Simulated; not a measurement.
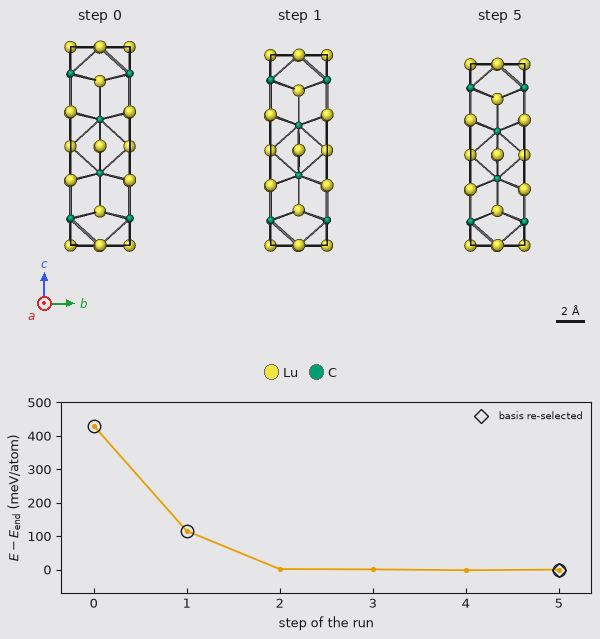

Frames of a relaxation of solid Lu$_{2}$C (a generated structure, set up in I4/mmm) (coarse preliminary run), marked on the history of the run. Style: ball-and-stick. Shown: the conventional cell (2 times the calculation's cell), from a free direction. Lengths and directions refer to the drawn axes.

Theory: DFT PBE, scalar-relativistic, plane waves, PAW. (plane-wave cutoff 420 eV; k-point mesh 6 × 6 × 6; occupations gaussian; smearing width 0.1 eV; no spin polarisation; cell and atoms relaxed; force threshold 0.04 eV/Å; at most 70 steps)

Q: Describe the path.

A: The largest moves relative to the cell, 0.26 Å, are those of Lu atoms. Largest moves by element: Lu 0.26 Å, C 0.06 Å. The drawn cell changes as follows: a = b 4.354 → 3.977 Å (−8.6 %), c 14.631 → 13.362 Å (−8.7 %); the volume changes by −23.8 %. Among the contacts that change: Lu–Lu 3.832 → 3.219 Å, C–Lu 2.824 → 2.380 Å, C–Lu 2.939 → 2.645 Å, Lu–Lu 3.078 → 2.812 Å. Bond angles that change, for instance: C–Lu–C 160.1° → 147.7°, C–Lu–C 100.0° → 106.1°, C–Lu–C 88.3° → 85.6°. The space group stays I4/mmm (No. 139). The energy falls by 431 meV per atom in 4 accepted moves (5 points after the start). The largest force component goes from 1.9 to 0.031 eV/Å. Pressure: −13.70 GPa at the start and −0.09 GPa at the end. At 1 point the geometry stayed and the basis and grid were re-selected for the new cell (energy shift of 1.7 meV per atom at most each time). From step 0 to 1: Lu atoms move most (0.19 Å), volume −12.1 %, energy −315 meV per atom. From step 1 to 5: Lu atoms move most (0.08 Å), volume −13.3 %, energy −116 meV per atom.

The PBE cell relaxation behind this (6 atoms in its input) took 5 min on one thread of Arm Neoverse N1, with a peak memory of 0.5 GiB. The command was `dft run input.yaml --threads 1 --pin off --max-ram 2560MiB --backend cpu --events-out ev --progress --plain --runs-dir out`. The host was shared, so the time is rough. The program was a development build.
